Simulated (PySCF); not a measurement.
CH$_{2}$OSi: geometry relaxation

- system: CH$_{2}$OSi
- method: RKS PBE-D4/def2-SVP, density fitting (PySCF 2.14.0)

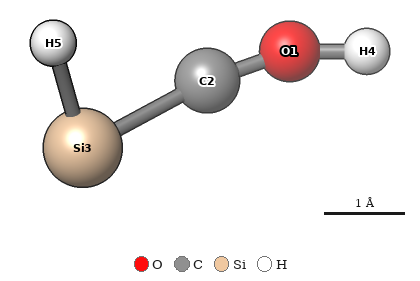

Fig. 1: The input geometry (ball-and-stick view, seen at a tilt; atoms are numbered from 1 in the order of the input). Bond lengths as drawn: C–O 1.13 Å, C–Si 1.87 Å, H–O 0.97 Å and H–Si 1.51 Å.

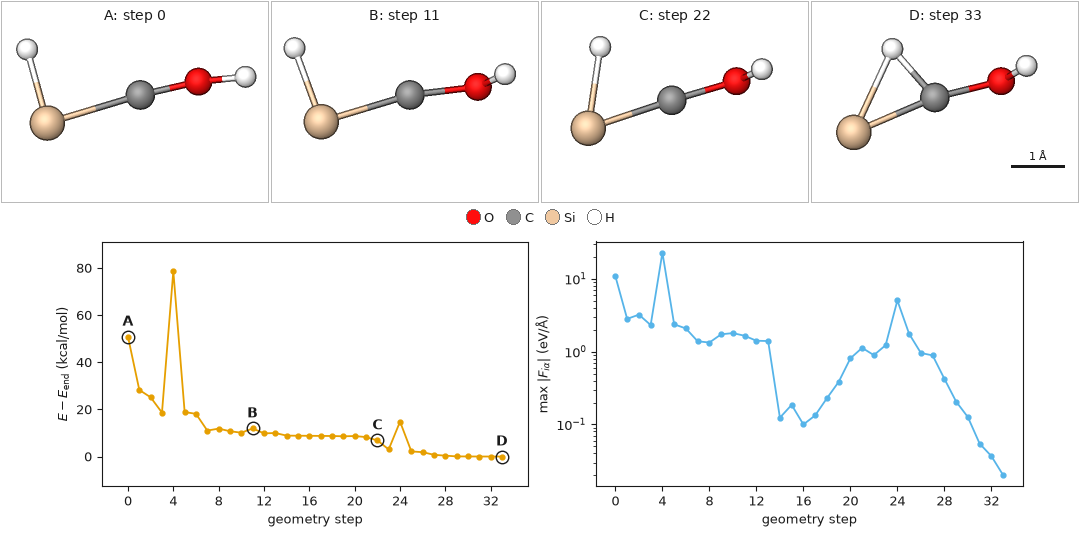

Fig. 2: Frames of the relaxation (ball-and-stick view, seen at a tilt) above the curves, on which the letters mark them (the first geometry is step 0 here and step 1 in the log).

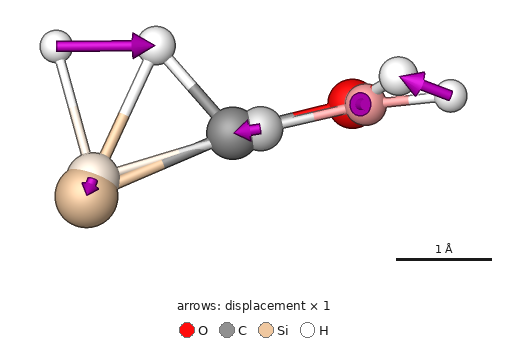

Fig. 3: Start (faint) and end (solid) with the displacements as pink arrows, at true length (ball-and-stick view, seen at a tilt). The two geometries are laid on each other by the best rigid fit. H5 moves most after the best rigid fit: 1.05 Å. Largest moves by element: H 1.05 Å, O 0.33 Å, C 0.30 Å, Si 0.20 Å. Among the contacts that change: C2–H5 2.325 → 1.229 Å, Si3–H5 1.514 → 1.789 Å, O1–C2 1.134 → 1.336 Å, C2–Si3 1.866 → 1.705 Å. New bonds form: C2–H5 (2.33 → 1.23 Å). Among the angles that change: C2–O1–H4 157.0° → 110.0°, C2–Si3–H5 86.3° → 41.1°. The energy falls by 50.9 kcal/mol in 33 geometry steps. Largest force component: 11 eV/Å at the start, 0.02 eV/Å at the end. (Atoms are counted from 1 in the order of the input.)

The input that produced these results follows, with the program's output.

The input:
```python
import json, numpy as np
from pyscf import gto, scf, dft, mp, cc
EV, BOHR = 27.211386245988, 0.529177210903
mol = gto.M(atom="""
O 0.258600 -1.071738 1.727946
C 0.015189 -0.433276 0.823267
Si -0.625206 0.706792 -0.507489
H 0.169702 -1.408422 2.633286
H 0.782838 1.258693 -0.574511
""", basis="def2-svp", charge=0, spin=0, max_memory=4335, verbose=0)
def mean_field(mol, dm=None):
    mf = dft.RKS(mol, xc="pbe").density_fit()
    mf.conv_tol = 1e-9; mf.grids.level = 4
    mf.kernel(dm0=dm)
    if not mf.converged: mf = mf.newton().run(mf.mo_coeff, mf.mo_occ)
    assert mf.converged
    return mf
def d4(mol):
    from pyscf.dispersion.dftd4 import DFTD4Dispersion
    real = gto.M(atom=[(mol.atom_pure_symbol(i), mol.atom_coord(i)) for i in range(5)], unit='B', charge=mol.charge, spin=None, basis='def2-svp', verbose=0)
    r = DFTD4Dispersion(real, xc="pbe", atm=True).get_dispersion(grad=True); return r["energy"], r["gradient"]
def energy_and_gradient(mol, dm=None):
    mf = mean_field(mol, dm); e, g = d4(mol)
    return mf, (mf.e_tot + e) * EV, (mf.nuc_grad_method().kernel()[:5] + g) * EV / BOHR
out = {}
# rational-function steps on a BFGS-updated Hessian; the first Hessian (eV/A^2) comes from GFN2-xTB
H = np.load("h0.npy"); x = mol.atom_coords(unit="A").ravel(); dm = old = None; trust = 0.2; steps = []
for it in range(90):
    mol.set_geom_(x.reshape(-1, 3), unit="A"); mf, e, g = energy_and_gradient(mol, dm); g = g.ravel(); dm = mf.make_rdm1()
    print(f"relax step {it + 1}: E = {e:.6f} eV, largest force component {abs(g).max():.4f} eV/A", flush=True); steps.append([e, x.reshape(-1, 3).tolist(), (-g).reshape(-1, 3).tolist()])
    if abs(g).max() < 0.03: out['converged'] = True; break
    if old is not None:
        s, z = x - old[0], g - old[1]
        if s @ z > 1e-8: H = H + np.outer(z, z) / (s @ z) - np.outer(H @ s, H @ s) / (s @ H @ s)
        trust = max(0.03, trust / 2) if e > old[2] + 1e-4 else min(0.35, trust * 1.3)
    w, V = np.linalg.eigh(H); w = np.maximum(abs(w), 0.08); f = V.T @ g; M = np.diag(np.append(w, 0.0)); M[-1, :-1] = M[:-1, -1] = f
    dx = V @ (-f / (w - np.linalg.eigvalsh(M)[0])); big = np.linalg.norm(dx.reshape(-1, 3), axis=1).max(); dx *= min(1, trust / big)
    old = (x, g, e); x = x + dx
out.update(energy=e, forces=steps[-1][2], positions=steps[-1][1], steps=steps)
out['s2'] = mf.spin_square()[0]; out['nelec'] = mol.nelec
print(f"Total energy {out['energy']:.6f} eV, <S^2> {out['s2']:.4f}")
json.dump(out, open("out.json", "w"), default=float)
```

Launched with:
```bash
OMP_NUM_THREADS=2 python run.py
```

What the program printed:
```
relax step 1: E = -10976.664671 eV, largest force component 10.7946 eV/A
relax step 2: E = -10977.644153 eV, largest force component 2.8151 eV/A
relax step 3: E = -10977.779809 eV, largest force component 3.2178 eV/A
relax step 4: E = -10978.060926 eV, largest force component 2.3154 eV/A
relax step 5: E = -10975.458896 eV, largest force component 22.8736 eV/A
relax step 6: E = -10978.050613 eV, largest force component 2.3716 eV/A
relax step 7: E = -10978.084142 eV, largest force component 2.0783 eV/A
relax step 8: E = -10978.391854 eV, largest force component 1.3867 eV/A
relax step 9: E = -10978.355698 eV, largest force component 1.3320 eV/A
relax step 10: E = -10978.404048 eV, largest force component 1.7285 eV/A
relax step 11: E = -10978.430885 eV, largest force component 1.7960 eV/A
relax step 12: E = -10978.352738 eV, largest force component 1.6498 eV/A
relax step 13: E = -10978.443122 eV, largest force component 1.4098 eV/A
relax step 14: E = -10978.436865 eV, largest force component 1.3974 eV/A
relax step 15: E = -10978.484914 eV, largest force component 0.1238 eV/A
relax step 16: E = -10978.486283 eV, largest force component 0.1854 eV/A
relax step 17: E = -10978.488193 eV, largest force component 0.0999 eV/A
relax step 18: E = -10978.489892 eV, largest force component 0.1328 eV/A
relax step 19: E = -10978.491538 eV, largest force component 0.2287 eV/A
relax step 20: E = -10978.496873 eV, largest force component 0.3830 eV/A
relax step 21: E = -10978.492402 eV, largest force component 0.8078 eV/A
relax step 22: E = -10978.511459 eV, largest force component 1.1265 eV/A
relax step 23: E = -10978.572969 eV, largest force component 0.8940 eV/A
relax step 24: E = -10978.738473 eV, largest force component 1.2259 eV/A
relax step 25: E = -10978.227285 eV, largest force component 5.0367 eV/A
relax step 26: E = -10978.775561 eV, largest force component 1.7551 eV/A
relax step 27: E = -10978.789094 eV, largest force component 0.9572 eV/A
relax step 28: E = -10978.837734 eV, largest force component 0.8872 eV/A
relax step 29: E = -10978.853284 eV, largest force component 0.4237 eV/A
relax step 30: E = -10978.866754 eV, largest force component 0.2061 eV/A
relax step 31: E = -10978.868047 eV, largest force component 0.1261 eV/A
relax step 32: E = -10978.869105 eV, largest force component 0.0546 eV/A
relax step 33: E = -10978.869409 eV, largest force component 0.0367 eV/A
relax step 34: E = -10978.869859 eV, largest force component 0.0201 eV/A
Total energy -10978.869859 eV, <S^2> 0.0000
```

Trajectory as extended XYZ (Å, eV, eV/Å), 34 frames, from step=1 to step=34:
```
5
Properties=species:S:1:pos:R:3:forces:R:3 step=1 energy=-10976.66467
O     0.2586   -1.0717    1.7279    3.4549  -8.7035   8.2478
C     0.0152   -0.4333    0.8233   -3.6481   9.5495 -10.7946
Si   -0.6252    0.7068   -0.5075    0.3280  -1.8851   1.6227
H     0.1697   -1.4084    2.6333   -0.5214   0.9067   0.7715
H     0.7828    1.2587   -0.5745    0.3866   0.1326   0.1529
5
Properties=species:S:1:pos:R:3:forces:R:3 step=2 energy=-10977.64415
O     0.2804   -1.1044    1.6972    1.5528  -2.8151  -0.5292
C    -0.0162   -0.3137    0.7875    0.4770   0.0117   1.9095
Si   -0.5996    0.6100   -0.4192   -1.2257   1.8297  -2.6769
H     0.1480   -1.3828    2.6018   -0.7237   0.9259   1.1873
H     0.7885    1.2429   -0.5647   -0.0806   0.0480   0.1091
5
Properties=species:S:1:pos:R:3:forces:R:3 step=3 energy=-10977.77981
O     0.4433   -1.2812    1.6717   -1.8917   0.9624   0.9521
C     0.1310   -0.3741    0.7655   -0.5135  -0.7450   1.2604
Si   -0.6812    0.6674   -0.4474    1.2576  -0.9489   0.7923
H    -0.0370   -1.2565    2.7338    1.5371   0.6402  -3.2178
H     0.7450    1.2967   -0.6211   -0.3891   0.0914   0.2128
5
Properties=species:S:1:pos:R:3:forces:R:3 step=4 energy=-10978.06093
O     0.3108   -1.2897    1.6391   -0.0982   0.5749  -0.1227
C    -0.0714   -0.3748    0.7664    0.0761  -0.2089   0.9303
Si   -0.6859    0.6364   -0.5985    1.0143  -0.8023   1.5221
H     0.2982   -1.2294    2.6998   -0.4969   0.8119  -2.3154
H     0.7493    1.3098   -0.4045   -0.4956  -0.3752  -0.0146
5
Properties=species:S:1:pos:R:3:forces:R:3 step=5 energy=-10975.45890
O     0.2855   -1.1431    1.7136    6.3399   2.6477 -20.3735
C     0.0103   -0.2975    0.8830    0.5748   0.7001   1.1503
Si   -0.5175    0.5541   -0.3573   -3.0133   1.6432  -3.5102
H     0.1390   -1.3677    2.4204   -5.2138  -5.9829  22.8736
H     0.6837    1.3068   -0.5576    1.3127   0.9919  -0.1406
5
Properties=species:S:1:pos:R:3:forces:R:3 step=6 energy=-10978.05061
O     0.3731   -1.1968    1.6409    0.6392  -2.2899   0.7255
C     0.0247   -0.2888    0.8427    0.6751  -0.6002   1.9919
Si   -0.5651    0.5824   -0.4076   -1.7395   1.1746  -2.3716
H     0.0679   -1.3825    2.5763   -0.1277   1.1472  -0.4368
H     0.7005    1.3382   -0.5502    0.5527   0.5683   0.0908
5
Properties=species:S:1:pos:R:3:forces:R:3 step=7 energy=-10978.08414
O     0.4219   -1.3530    1.6199   -0.8501   1.8069  -0.1054
C     0.0297   -0.3505    0.8195   -0.4767  -0.9326  -0.0001
Si   -0.7132    0.5896   -0.5786    1.8845  -0.7379   2.0783
H     0.1951   -1.2708    2.6359    0.2270   0.3322  -1.8897
H     0.6673    1.4374   -0.3947   -0.7844  -0.4688  -0.0828
5
Properties=species:S:1:pos:R:3:forces:R:3 step=8 energy=-10978.39185
O     0.4219   -1.3113    1.6135   -0.3997  -0.0609   0.6214
C     0.0298   -0.3798    0.8092    0.0602  -0.0261   0.2521
Si   -0.6405    0.5713   -0.4881    0.3617  -0.2199   0.3890
H     0.1422   -1.2703    2.6038    0.2192   0.4600  -1.3867
H     0.6476    1.4424   -0.4361   -0.2417  -0.1532   0.1243
5
Properties=species:S:1:pos:R:3:forces:R:3 step=9 energy=-10978.35570
O     0.4844   -1.3479    1.5366    0.2938  -0.3977   0.0389
C     0.1044   -0.3860    0.7728    0.1043  -0.6067   0.9574
Si   -0.6220    0.5282   -0.4576    0.5366   1.3320  -0.4230
H     0.1115   -1.4211    2.4615   -0.0789   0.5410  -0.4625
H     0.5208    1.6791   -0.2117   -0.8554  -0.8688  -0.1105
5
Properties=species:S:1:pos:R:3:forces:R:3 step=10 energy=-10978.40405
O     0.4750   -1.3894    1.4656    0.1561   0.2493  -1.0309
C     0.0845   -0.3614    0.7676    0.7229  -1.7285   1.6670
Si   -0.6552    0.6497   -0.3361   -0.9331   0.7323  -1.0714
H     0.1784   -1.4304    2.3962   -0.2448   0.4118   0.3673
H     0.5159    1.5835   -0.1918    0.2988   0.3350   0.0675
5
Properties=species:S:1:pos:R:3:forces:R:3 step=11 energy=-10978.43088
O     0.4866   -1.3799    1.5092   -0.2425  -0.3395   1.7960
C     0.0880   -0.4436    0.7473   -0.3076   0.7040  -0.4894
Si   -0.6838    0.6115   -0.3843   -0.3182  -0.4946   0.0788
H     0.1947   -1.2476    2.4948    0.4479  -0.1598  -1.4629
H     0.5142    1.5109   -0.2657    0.4203   0.2900   0.0770
5
Properties=species:S:1:pos:R:3:forces:R:3 step=12 energy=-10978.35274
O     0.5500   -1.4775    1.4263   -0.4851   0.9952  -1.6498
C     0.0909   -0.4458    0.7411   -0.0290   0.0941   0.2271
Si   -0.7590    0.7606   -0.2709    0.8138  -1.2011   0.8690
H     0.2643   -1.5020    2.3610   -0.1939   0.3145   0.4224
H     0.4538    1.7155   -0.1574   -0.1056  -0.2026   0.1315
5
Properties=species:S:1:pos:R:3:forces:R:3 step=13 energy=-10978.44312
O     0.5188   -1.4058    1.4706    0.1969   0.2444  -1.4098
C     0.0883   -0.4034    0.7638    0.0084  -0.3042   0.3948
Si   -0.7055    0.6528   -0.3568    0.4735  -0.0110   0.2532
H     0.2142   -1.4449    2.3913   -0.3688   0.3439   0.7254
H     0.4844    1.6520   -0.1690   -0.3104  -0.2731   0.0362
5
Properties=species:S:1:pos:R:3:forces:R:3 step=14 energy=-10978.43686
O     0.5176   -1.4463    1.3969   -0.3633   0.0955   1.3974
C     0.1005   -0.4480    0.7080    0.3464  -0.2804   0.2566
Si   -0.6883    0.6606   -0.2939   -0.8122   0.2620  -0.6268
H     0.2145   -1.3273    2.3650    0.4356  -0.3507  -1.0928
H     0.4539    1.6122   -0.0780    0.3934   0.2738   0.0660
5
Properties=species:S:1:pos:R:3:forces:R:3 step=15 energy=-10978.48491
O     0.5110   -1.4276    1.4249    0.0985  -0.1238  -0.0580
C     0.0999   -0.4282    0.7284   -0.0876   0.0627   0.0651
Si   -0.6931    0.6693   -0.3300   -0.0094  -0.0176  -0.0344
H     0.2026   -1.3933    2.3637   -0.0267   0.0877  -0.0021
H     0.4775    1.6317   -0.0885    0.0250  -0.0087   0.0294
5
Properties=species:S:1:pos:R:3:forces:R:3 step=16 energy=-10978.48628
O     0.4808   -1.4405    1.4153   -0.0331   0.1318  -0.0619
C     0.0811   -0.4258    0.7245    0.0644  -0.1607   0.1854
Si   -0.6640    0.6907   -0.3461    0.0244   0.0816  -0.0265
H     0.1722   -1.3970    2.3560   -0.0026   0.0411  -0.1023
H     0.5253    1.6286   -0.0504   -0.0532  -0.0933   0.0052
5
Properties=species:S:1:pos:R:3:forces:R:3 step=17 energy=-10978.48819
O     0.4812   -1.4331    1.4142   -0.0046   0.0794   0.0526
C     0.0763   -0.4224    0.7249   -0.0071  -0.0739   0.0474
Si   -0.6713    0.6898   -0.3502   -0.0091   0.0275  -0.0099
H     0.1802   -1.3781    2.3571    0.0133   0.0003  -0.0999
H     0.5265    1.6073   -0.0473    0.0074  -0.0328   0.0096
5
Properties=species:S:1:pos:R:3:forces:R:3 step=18 energy=-10978.48989
O     0.4580   -1.4244    1.4119    0.0527  -0.0078   0.0955
C     0.0560   -0.4157    0.7232   -0.0689   0.0767  -0.1328
Si   -0.6584    0.7064   -0.3686    0.0136  -0.0099   0.0478
H     0.1632   -1.3597    2.3542   -0.0057  -0.0267  -0.0169
H     0.5684    1.5741   -0.0248    0.0086  -0.0318   0.0062
5
Properties=species:S:1:pos:R:3:forces:R:3 step=19 energy=-10978.49154
O     0.4377   -1.4109    1.4074    0.0721  -0.0317   0.0794
C     0.0322   -0.4037    0.7200   -0.0768   0.1188  -0.2287
Si   -0.6510    0.7273   -0.3838    0.0284  -0.0072   0.0731
H     0.1519   -1.3381    2.3500   -0.0173  -0.0399   0.0697
H     0.6143    1.5305   -0.0043   -0.0060  -0.0397   0.0063
5
Properties=species:S:1:pos:R:3:forces:R:3 step=20 energy=-10978.49687
O     0.4085   -1.3756    1.3962    0.0732  -0.0795   0.1148
C    -0.0240   -0.3808    0.7088   -0.0617   0.2153  -0.3830
Si   -0.6611    0.7681   -0.4053    0.1398   0.0587   0.1210
H     0.1591   -1.2790    2.3452    0.0003  -0.0568   0.1523
H     0.7039    1.4039    0.0358   -0.1513  -0.1375  -0.0050
5
Properties=species:S:1:pos:R:3:forces:R:3 step=21 energy=-10978.49240
O     0.3867   -1.3175    1.3790   -0.0517  -0.1481   0.2150
C    -0.1147   -0.3517    0.6918    0.2687   0.3955  -0.4481
Si   -0.7067    0.8162   -0.4234    0.5252   0.2315   0.1848
H     0.2030   -1.1862    2.3387    0.0654  -0.0557   0.1189
H     0.8224    1.1763    0.0930   -0.8078  -0.4235  -0.0702
5
Properties=species:S:1:pos:R:3:forces:R:3 step=22 energy=-10978.51146
O     0.5165   -1.3045    1.3694   -0.3584   0.2219  -1.0142
C    -0.1060   -0.3799    0.6822    1.1265  -0.6934   0.7253
Si   -0.8399    0.7619   -0.3237   -0.1412   0.7095  -0.5271
H     0.3273   -1.2249    2.3181   -0.0484   0.1871   0.6631
H     0.7043    1.1020    0.0763   -0.5783  -0.4247   0.1529
5
Properties=species:S:1:pos:R:3:forces:R:3 step=23 energy=-10978.57297
O     0.6072   -1.2892    1.3300   -0.1719   0.3622  -0.8940
C    -0.0501   -0.3851    0.6421    0.3610  -0.2094   0.3507
Si   -0.9420    0.7476   -0.2753    0.0162   0.1081  -0.1409
H     0.4107   -1.2091    2.2807   -0.0382   0.1372   0.4724
H     0.5769    1.1106    0.1383   -0.1672  -0.3981   0.2113
5
Properties=species:S:1:pos:R:3:forces:R:3 step=24 energy=-10978.73847
O     0.7455   -1.1963    1.2595   -0.0872   0.3325  -0.5801
C    -0.0203   -0.3571    0.5652   -0.8355   1.2259  -0.2722
Si   -1.1484    0.7301   -0.2329    0.8907  -1.0390   0.5325
H     0.5763   -1.0891    2.2172   -0.0534   0.0347   0.1029
H     0.4482    0.9008    0.3023    0.0853  -0.5541   0.2167
5
Properties=species:S:1:pos:R:3:forces:R:3 step=25 energy=-10978.22729
O     0.7503   -1.1014    1.2141    0.7769  -1.9762   1.7594
C     0.0044   -0.2959    0.5036   -4.0809  -1.5130  -1.2867
Si   -1.2129    0.7126   -0.3153    1.1987  -1.2952   0.6556
H     0.5969   -0.9279    2.1829    0.1791  -0.2523  -0.7149
H     0.4599    0.6269    0.5199    1.9261   5.0367  -0.4131
5
Properties=species:S:1:pos:R:3:forces:R:3 step=26 energy=-10978.77556
O     0.6776   -1.1783    1.2193    0.4933  -0.9900   1.7551
C    -0.0445   -0.3387    0.5321   -0.5859   1.6853  -0.5608
Si   -1.0875    0.7164   -0.3366    0.3424  -0.2864   0.1288
H     0.5516   -0.9855    2.1985    0.1816  -0.3942  -0.9827
H     0.5019    0.7947    0.4933   -0.4313  -0.0149  -0.3404
5
Properties=species:S:1:pos:R:3:forces:R:3 step=27 energy=-10978.78909
O     0.7977   -1.1549    1.2599   -0.7562   0.9139  -0.9572
C    -0.0437   -0.3202    0.5860    0.0327   0.1082   0.2076
Si   -1.1867    0.6622   -0.2790    0.4090  -0.7588   0.3925
H     0.6545   -1.0408    2.2200   -0.0663   0.0360   0.1036
H     0.3793    0.8704    0.3172    0.3811  -0.2995   0.2535
5
Properties=species:S:1:pos:R:3:forces:R:3 step=28 energy=-10978.83773
O     0.6790   -1.1761    1.2806    0.5778  -0.3032   0.2211
C    -0.0140   -0.2854    0.6113   -0.8872   0.6499  -0.7998
Si   -1.0506    0.6510   -0.3759   -0.0217  -0.1227   0.0562
H     0.5048   -1.0665    2.2333    0.0194  -0.0602   0.3066
H     0.4863    0.8532    0.3616    0.3111  -0.1640   0.2157
5
Properties=species:S:1:pos:R:3:forces:R:3 step=29 energy=-10978.85328
O     0.6680   -1.2013    1.2389    0.0353  -0.3803   0.1367
C    -0.0611   -0.3059    0.5819    0.3215   0.4237   0.0561
Si   -1.0630    0.6991   -0.3563   -0.0445   0.0668  -0.0669
H     0.5379   -1.0824    2.2017   -0.0046  -0.0689   0.0494
H     0.5265    0.7862    0.4662   -0.3082  -0.0411  -0.1752
5
Properties=species:S:1:pos:R:3:forces:R:3 step=30 energy=-10978.86675
O     0.6781   -1.1995    1.2588   -0.0012  -0.0206   0.1053
C    -0.0495   -0.2980    0.6012    0.0326   0.2061  -0.1011
Si   -1.0711    0.6703   -0.3626   -0.0268  -0.0414   0.0153
H     0.5422   -1.0849    2.2233    0.0126  -0.0539  -0.0304
H     0.5054    0.8033    0.4117   -0.0178  -0.0901   0.0110
5
Properties=species:S:1:pos:R:3:forces:R:3 step=31 energy=-10978.86805
O     0.6760   -1.2052    1.2564    0.0355  -0.0238  -0.0808
C    -0.0457   -0.2955    0.6013   -0.0170   0.1261  -0.0709
Si   -1.0727    0.6708   -0.3589   -0.0259  -0.0398   0.0118
H     0.5355   -1.1035    2.2179   -0.0205  -0.0194   0.1257
H     0.5052    0.8010    0.4226    0.0273  -0.0430   0.0142
5
Properties=species:S:1:pos:R:3:forces:R:3 step=32 energy=-10978.86910
O     0.6656   -1.2139    1.2587    0.0132   0.0119  -0.0546
C    -0.0474   -0.2928    0.6053   -0.0210  -0.0018  -0.0191
Si   -1.0750    0.6670   -0.3610   -0.0205  -0.0287   0.0170
H     0.5274   -1.1198    2.2226   -0.0265   0.0012   0.0492
H     0.5123    0.7883    0.4254    0.0542   0.0175   0.0076
5
Properties=species:S:1:pos:R:3:forces:R:3 step=33 energy=-10978.86941
O     0.6577   -1.2188    1.2606    0.0156   0.0001  -0.0323
C    -0.0494   -0.2930    0.6071   -0.0097  -0.0131  -0.0062
Si   -1.0750    0.6681   -0.3595   -0.0170  -0.0143   0.0135
H     0.5171   -1.1279    2.2250   -0.0264   0.0061   0.0262
H     0.5197    0.7809    0.4249    0.0367   0.0214  -0.0011
5
Properties=species:S:1:pos:R:3:forces:R:3 step=34 energy=-10978.86986
O     0.6418   -1.2271    1.2652    0.0188  -0.0119   0.0064
C    -0.0536   -0.2932    0.6105    0.0094  -0.0063   0.0038
Si   -1.0768    0.6735   -0.3524   -0.0033   0.0072   0.0091
H     0.4913   -1.1422    2.2293   -0.0201   0.0089  -0.0086
H     0.5350    0.7685    0.4186   -0.0054   0.0024  -0.0106
```

Key numbers:

```json
{"quantity": "outcome", "value": "converged"}
{"quantity": "total energy", "value": "−10978.8699 eV"}
{"quantity": "largest force (length of the vector) at the end", "value": "0.024 eV/Å"}
{"quantity": "hardware", "value": "2 threads of Arm Neoverse V1, 23 GiB of memory available, shared host"}
{"quantity": "wall time", "value": "95 s (CPU time 2.9 min)"}
{"quantity": "peak memory", "value": "0.57 GiB"}
```
